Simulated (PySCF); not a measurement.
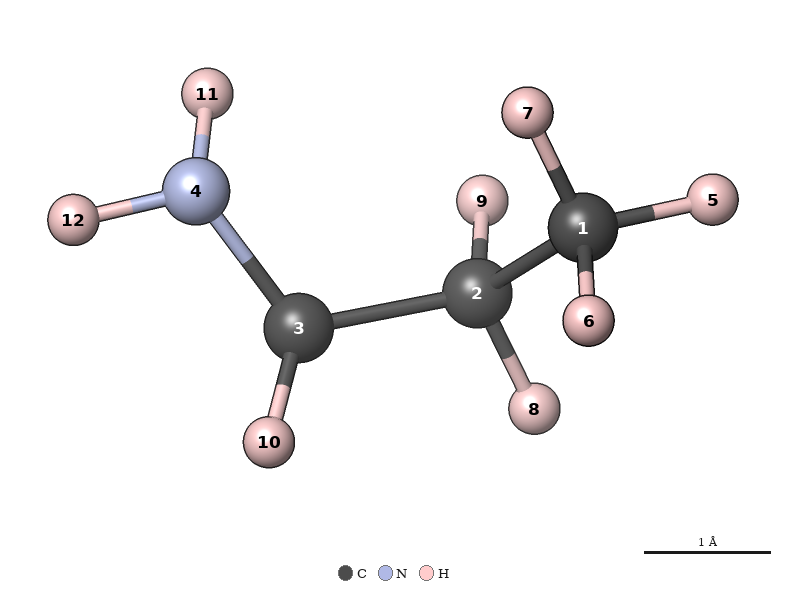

Numbered structure. The species is neutral and a spin doublet. Computed geometry: PBE0-D3(BJ)/def2-SVP optimisation. No frequency run is at hand to confirm it as a minimum.

**What is the geometry at N4?**

N4 has 3 neighbours (C3 at 1.39, H11 at 1.02, H12 at 1.01 Å); the arrangement is trigonal pyramidal.

**What is the geometry at C1?**

C1 has 4 neighbours (C2 at 1.53, H5 at 1.10, H6 at 1.10, H7 at 1.10 Å); the arrangement is tetrahedral.

**How are the neighbours of atom 2 arranged?**

C2 has 4 neighbours (C1 at 1.53, C3 at 1.49, H8 at 1.10, H9 at 1.11 Å); the arrangement is tetrahedral.

**What is the dihedral angle C1–C2–C3–N4?**

69° in size, that is gauche.

Timing: the PBE0-D3(BJ)/def2-SVP geometry optimisation behind this (12 atoms in its input) took 39 s of wall time on one thread (processor not recorded).
